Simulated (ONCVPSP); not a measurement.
## Run report: Ga, pseudopotential generation

Gallium (Ga, Z = 31), core [Ar], reference valence 3d10 4s2 4p1, valence charge 13. Computed at this level: ONCV potential, PBE, scalar-relativistic, made with ONCVPSP 4.0.1.

## Key numbers

- outcome: generated, with a ghost state
- cutoffs needed: 110 Ha and 123 Ha (the cutoffs at which the residual kinetic energy of the hardest occupied pseudo-wave falls to 1 and 0.1 mHa per electron)
- ghost test: GHOST(-) flagged for s at -112.3 eV; GHOST(+) flagged for p at 62.4 eV
- configuration tests: 2 of 4 tests not solved
- rms error of d²Exc/dni dnj: 6.20 mHa without and 2.28 mHa with the model core
- largest excitation error among the tests solved: -32 meV (all-electron minus pseudo) for 3d10 4s1 4p0
- range over which the phases arctan(r R′/R) at the test radius agree within 0.05 rad (a looser test near the poles than one of phase shifts): s: up to about 3.5 Ha; p: up to about 2.3 Ha; d: over the whole range computed; f: not judged, local potential alone
- hardware: 1 CPU thread, shared host
- wall time: 2.7 s

## Remarks

The potential has a bound ghost state, so it can't be used as it stands. Warnings of the program, in the generation or the tests: psatom: WARNING lschvkbb convergence error n,l,iter= 2 1 3; psatom: WARNING lschvkbb convergence error n,l,iter= 2 1 4.

## The input
```
# ATOM AND REFERENCE CONFIGURATION
# atsym  z   nc   nv     iexc    psfile
  Ga 31.00    5    3        4      upf
#
#   n    l    f
    1    0    2.00
    2    0    2.00
    2    1    6.00
    3    0    2.00
    3    1    6.00
    3    2   10.00
    4    0    2.00
    4    1    1.00
#
# PSEUDOPOTENTIAL AND OPTIMIZATION
# lmax
    2
#
#   l,   rc,      ep,       ncon, nbas, qcut
    0    2.00    0.00    3    6    3.10
    1    2.30    0.00    4    7    3.40
    2    0.90    0.00    4    8   16.00
#
# LOCAL POTENTIAL
# lloc, lpopt,  rc(5),   dvloc0
    4    2    0.60    0.00
#
# VANDERBILT-KLEINMAN-BYLANDER PROJECTORs
# l, nproj, debl
    0    2    1.70
    1    2    2.80
    2    2    0.80
#
# MODEL CORE CHARGE
# icmod, fcfact, rcfact
    3    2.20    1.70
#
# LOG DERIVATIVE ANALYSIS
# epsh1, epsh2, depsh
   -2.00    5.00    0.02
#
# OUTPUT GRID
# rlmax, drl
    6.00    0.01
#
# TEST CONFIGURATIONS
# ncnf
    4
# nvcnf
#   n    l    f
    3
    3    2   10.00
    4    0    2.00
    4    1    0.00
#
    3
    3    2   10.00
    4    0    1.00
    4    1    0.00
#
    3
    3    2   10.00
    4    0    0.00
    4    1    0.00
#
    3
    3    2    9.00
    4    0    0.00
    4    1    0.00
#
```

Command:
```bash
oncvpsp.x < Ga.dat > Ga.out
```

## Log (extracts)
```
ONCVPSP  (Optimized Norm-Conservinng Vanderbilt PSeudopotential)
scalar-relativistic version 4.0.1

#   n    l    f        energy (Ha)
    1    0    2.00    -3.7594425E+02
    2    0    2.00    -4.6389588E+01
    2    1    6.00    -4.0381495E+01
    3    0    2.00    -5.4435284E+00
    3    1    6.00    -3.6330117E+00
    3    2   10.00    -7.0391502E-01
    4    0    2.00    -3.2885947E-01
    4    1    1.00    -9.4783800E-02

Reference configufation results
  iterations    31
  all-electron total energy (Ha)   -1.94393780D+03

Begin loop to  construct optimized pseudo wave functions
and semi-local pseudopoentials for all angular momenta

   Wellstate for l =  0  n =  6
     eigenvalue =   1.3711
     asymptotic potential =   1.8711
     half-point radius =  4.7705

Calculating optimized projector #   1

 for l=   0

    Fraction of norm inside rc  0.405160
    Optimizing pswf for qcut=   3.09 a_B^-1,  ecut=   4.78 Ha
    Residual kinetic energy error=  2.65D-03 Ha

    Energy error per electron        Cutoff
         Ha          eV             Ha
         0.01000     0.27211        3.38
         0.00100     0.02721        9.41
         0.00010     0.00272       23.33
         0.00001     0.00027       49.27

Calculating optimized projector #   2

 for l=   0

    Fraction of norm inside rc  0.110339
    Optimizing pswf for qcut=   3.09 a_B^-1,  ecut=   4.78 Ha
    Residual kinetic energy error=  1.18D-02 Ha

    Energy error per electron        Cutoff
         Ha          eV             Ha
         0.01000     0.27211        4.94
         0.00100     0.02721       11.45
         0.00010     0.00272       24.56
         0.00001     0.00027       30.24

   Wellstate for l =  1  n =  6
     eigenvalue =   2.7052
     asymptotic potential =   3.2052
     half-point radius =  3.7414

Calculating optimized projector #   1

 for l=   1

    Fraction of norm inside rc  0.247866
    Optimizing pswf for qcut=   3.40 a_B^-1,  ecut=   5.79 Ha
    Residual kinetic energy error=  2.35D-04 Ha

    Energy error per electron        Cutoff
         Ha          eV             Ha
         0.01000     0.27211        1.35
         0.00100     0.02721        2.66
         0.00010     0.00272       10.56
         0.00001     0.00027       25.09

Calculating optimized projector #   2

 for l=   1

    Fraction of norm inside rc  0.181067
    Optimizing pswf for qcut=   3.40 a_B^-1,  ecut=   5.79 Ha
    Residual kinetic energy error=  3.22D-02 Ha

    Energy error per electron        Cutoff
         Ha          eV             Ha
         0.01000     0.27211        7.34
         0.00100     0.02721       19.93
         0.00010     0.00272       34.42
         0.00001     0.00027       39.17

   Wellstate for l =  2  n =  4
     eigenvalue =   0.0961
     asymptotic potential =   0.5961
     half-point radius = 14.5785

Calculating optimized projector #   1

 for l=   2

    Fraction of norm inside rc  0.676508
    Optimizing pswf for qcut=  16.01 a_B^-1,  ecut= 128.19 Ha
    Residual kinetic energy error=  4.30D-05 Ha

    Energy error per electron        Cutoff
         Ha          eV             Ha
         0.01000     0.27211       94.66
         0.00100     0.02721      110.22
         0.00010     0.00272      123.10
         0.00001     0.00027      265.52

Calculating optimized projector #   2

 for l=   2

    Fraction of norm inside rc  0.004578
    Optimizing pswf for qcut=  16.01 a_B^-1,  ecut= 128.19 Ha
    Residual kinetic energy error=  4.60D-07 Ha

    Energy error per electron        Cutoff
         Ha          eV             Ha
         0.01000     0.27211       44.82
         0.00100     0.02721       73.84
         0.00010     0.00272       95.36
         0.00001     0.00027      111.56

Construct Vanderbilt / Kleinmman-Bylander projectors

B matrix Hermiticity error, ll=   0
   1   2   -7.9591E-05

  Orthonormal projector coefficients  1.1970E+01  1.1179E+00

B matrix Hermiticity error, ll=   1
   1   2   -9.2360E-05

  Orthonormal projector coefficients  7.6796E+00  6.4956E-01

B matrix Hermiticity error, ll=   2
   1   2    2.8494E-05

  Orthonormal projector coefficients -1.8232E+01 -4.5001E+00

Model core correction analysis
  based on d2Exc/dn_idn_j

d2excae - all-electron derivatives

   -3.047205D-02   -5.957693D-03   -2.348697D-03
   -5.956985D-03   -3.252014D-02   -2.437352D-02
   -2.348232D-03   -2.437046D-02   -2.832252D-02

d2excps - pseudofunction derivatives with no core correction

   -4.901723D-02   -6.949647D-03   -2.421541D-03
   -6.948708D-03   -3.291992D-02   -2.465624D-02
   -2.421056D-03   -2.465380D-02   -2.846878D-02

rms 2nd derivative error    6.202536E-03

rmatch, rhocmatch    0.7748   16.2192

Teter function model core charge with specified parameters

d2excps - pseudofunction derivatives with core correction

   -3.721279D-02   -5.924925D-03   -2.186883D-03
   -5.924442D-03   -3.143374D-02   -2.406304D-02
   -2.186439D-03   -2.405950D-02   -2.821721D-02

rms 2nd derivative error    2.282214E-03

Pseudoatom total energy  -77.418755

Diagnostic tests using Vanderbilt-Kleinman-Bylander pseudopotentials
  1 or more projectors used as specified by nproj input data

   l    rcore       rmatch      e in        delta e   norm test  slope test

   0   2.0056193   2.0665143  -0.3288595   0.0000387   1.0000603   1.0007232
   0   2.0056193   2.0665143   1.3711405  -0.0000026   1.0002044   1.0002044

   1   2.3014527   2.3713298  -0.0947838   0.0000001   1.0000071   0.9999981
   1   2.3014527   2.3713298   2.7052162   0.0000378   0.9999248   0.9999248

   2   0.9051427   0.9326248  -0.7039150  -0.0000187   1.0001978   1.0002111
   2   0.9051427   0.9326248   0.0960850  -0.0000173   1.0003471   1.0003471

 Testing for bound ghosts
   n   l    E NL Schr. Eq   E Basis Diag.   E Cutoff

       0                       -4.128677     31.11  WARNING - GHOST(-)
   1   0       -0.328821       -0.325283     31.11

   2   1       -0.094784       -0.082553     41.63

   3   2       -0.703934       -0.691018    420.32

 Testing for highly-localized positive-energy ghosts
       l    <radius>/rc     E Basis Diag.   E Cutoff

       1        0.228725        2.294230     41.63  WARNING - GHOST(+)

Test configuration 0

   n   l     f        eae           eps        diff
   1   0  2.0000 -375.94425129
   2   0  2.0000  -46.38958798
   2   1  6.0000  -40.38149478
   3   0  2.0000   -5.44352838
   3   1  6.0000   -3.63301169
   3   2 10.0000   -0.70391502   -0.70393370   -1.87D-05
   4   0  2.0000   -0.32885947   -0.32882081    3.87D-05
   4   1  1.0000   -0.09478380   -0.09478373    7.46D-08

    Total energies and differences
      AE_ref= -1.94393780D+03  AE_tst= -1.94393780D+03  dif=  0.00D+00
      PS_ref= -7.74187548D+01  PS_tst= -7.74187548D+01  dif=  4.97D-13
      PSP excitation error= -4.97D-13

Test configuration 1

   n   l     f        eae           eps        diff
   1   0  2.0000 -376.25088414
   2   0  2.0000  -46.69347132
   2   1  6.0000  -40.68571976
   3   0  2.0000   -5.74784119
   3   1  6.0000   -3.93746457
   3   2 10.0000   -1.00775638   -1.00590848    1.85D-03
   4   0  2.0000   -0.60019325   -0.60033441   -1.41D-04

    Total energies and differences
      AE_ref= -1.94393780D+03  AE_tst= -1.94372876D+03  dif=  2.09D-01
      PS_ref= -7.74187548D+01  PS_tst= -7.72096384D+01  dif=  2.09D-01
      PSP excitation error= -7.92D-05

Test configuration 2

   n   l     f        eae           eps        diff
   1   0  2.0000 -376.70002363
   2   0  2.0000  -47.13262576
   2   1  6.0000  -41.12570041
   3   0  2.0000   -6.19075951
   3   1  6.0000   -4.38038008
   3   2 10.0000   -1.44638641   -1.44482567    1.56D-03
   4   0  1.0000   -0.95804225   -0.96030832   -2.27D-03

    Total energies and differences
      AE_ref= -1.94393780D+03  AE_tst= -1.94295231D+03  dif=  9.85D-01
      PS_ref= -7.74187548D+01  PS_tst= -7.64320965D+01  dif=  9.87D-01
      PSP excitation error= -1.17D-03

Test configuration 3

psatom: WARNING lschvkbb convergence error n,l,iter=   2   1   4
ea(ii),et,emin,emax -1.031157E-01 -1.134272E-01 -1.134272E-01 -1.134272E-01
run_config: WARNING for fully non-local PS atom, stg. 1
 WARNING no output for configuration 4

Test configuration 4

psatom: WARNING lschvkbb convergence error n,l,iter=   2   1   3
ea(ii),et,emin,emax -9.478373E-02 -1.042621E-01 -1.042621E-01 -1.042621E-01
run_config: WARNING for fully non-local PS atom, stg. 1
 WARNING no output for configuration 5
```

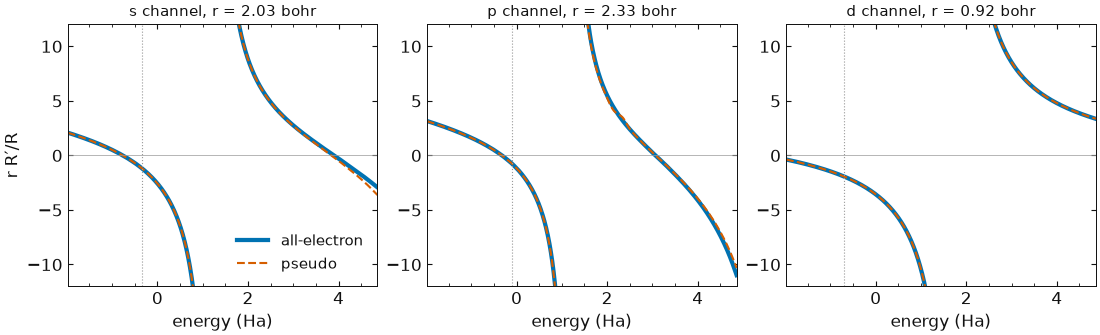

Figure 1. Logarithmic derivatives r R′/R at the test radius against energy, all-electron atom (solid) and pseudo-atom (dashed). Here R(r) is the radial function. The dotted line marks the reference energy of the channel. Not drawn: f: not judged.

- Zeros of the logarithmic derivative: s: all-electron -0.8 and 3.9 Ha, pseudo -0.8 and 3.8 Ha; p: all-electron -0.3 and 3.1 Ha, pseudo -0.3 and 3.1 Ha; d: all-electron nowhere, pseudo nowhere.
- Poles, where the radial function vanishes at the test radius: s: all-electron at 1.2 Ha, pseudo at 1.2 Ha; p: all-electron at 1.2 Ha, pseudo at 1.2 Ha; d: all-electron at 1.8 Ha, pseudo at 1.8 Ha. The potential isn't sound: its ghost test gives GHOST(-) flagged for s at -112.3 eV; GHOST(+) flagged for p at 62.4 eV.

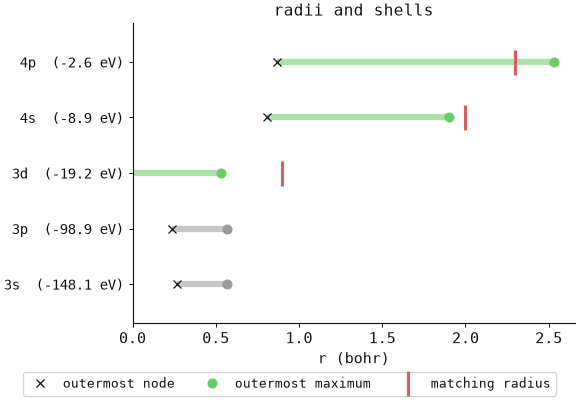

Figure 2. Outer shells of the all-electron reference atom: each bar runs from the outermost node (or the nucleus) to the outermost maximum of u(r); the tick is the radius chosen for the pseudo-wave. Shells without a tick have no pseudo-wave of their own. Levels, nodes and maxima are from ld1.x, scalar-relativistic.

- Radii against the shells: 3d: 0.90 bohr, outside the maximum; 4s: 2.00 bohr, outside the maximum; 4p: 2.30 bohr, between node and maximum.

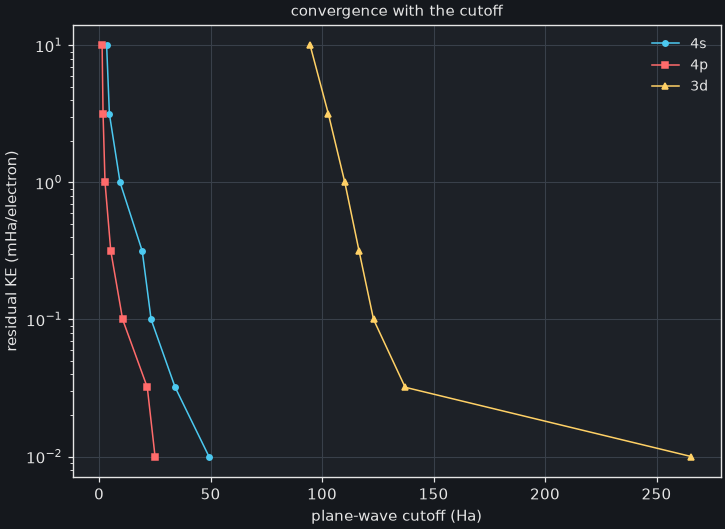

Figure 3. Residual kinetic energy of the pseudo-waves (the first of each channel, and further valence shells) beyond the plane-wave cutoff, as the generator prints it.

- Hardest wave at 1 mHa per electron: 3d, with rc = 0.90 bohr and qcut = 16 1/bohr. The optimisation minimises, but can't always remove, the kinetic energy above qcut²/2 = 128.0 Ha, and a larger rc would as a rule soften the wave at some cost in transferability.
- Cutoffs for the occupied states: 110 Ha for 1 mHa and 123 Ha for 0.1 mHa per electron. The first is set by 3d.
- Cutoffs for 1 mHa per electron: 3d: 110 Ha; 4s: 9.4 Ha; 4p: 2.7 Ha.
